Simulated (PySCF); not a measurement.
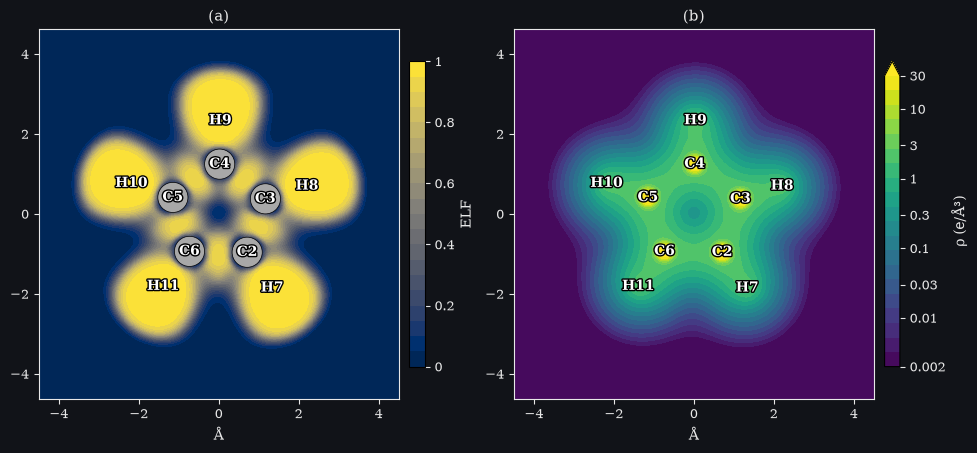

Figure 1: C7H7O3Ru (charge +1). (a) ELF; (b) electron density on the plane of atoms C2, C3 and H8. Grey discs cover the atomic cores in the ELF map.

Geometry: PBE0-D3(BJ)/def2-SVP; core potentials replace the inner electrons of Ru.

Theory: CAM-B3LYP/def2-SVPD, SCF density, gas phase, scalar-relativistic core potentials on the heavy atoms in PySCF 2.14.0.

```xyz
18

Ru    0.0751    0.0738   -0.4797
C    -1.1803   -0.1397    1.3632
C    -0.5360    1.1165    1.3940
C     0.8837    0.8957    1.3599
C     1.0963   -0.5250    1.4102
C    -0.1630   -1.1626    1.3734
H    -2.2568   -0.3086    1.3553
H    -1.0279    2.0897    1.4046
H     1.6542    1.6638    1.4148
H     2.0666   -1.0220    1.4351
H    -0.3380   -2.2382    1.3741
C     1.6323   -0.2704   -1.4967
O     2.6125   -0.4537   -2.0433
C    -0.2646    1.6208   -1.5131
O    -0.4457    2.5958   -2.0697
O    -1.1940   -1.2066   -1.7093
H    -0.7898   -1.9068   -2.2379
H    -1.8810   -0.8056   -2.2572
```

What do the fields say about this system?

The plane passes through C and H nuclei. C–C (1.41 Å): ρ at the midpoint is about 2 e/Å³; the ELF peaks at about 0.95 between the atoms (a covalent bond). C–H (1.09 Å): ρ at the midpoint is about 2 e/Å³; the ELF climbs to about 1 towards the hydrogen, as it does in any bond to H; a covalent bond by its length.

Run time: the TDDFT CAM-B3LYP/def2-SVPD run behind this (18 atoms in its input) took 4.2 min (wall time) on one thread of Arm Neoverse V2, with a peak memory of 1.8 GiB. The host was shared, so the time is rough.
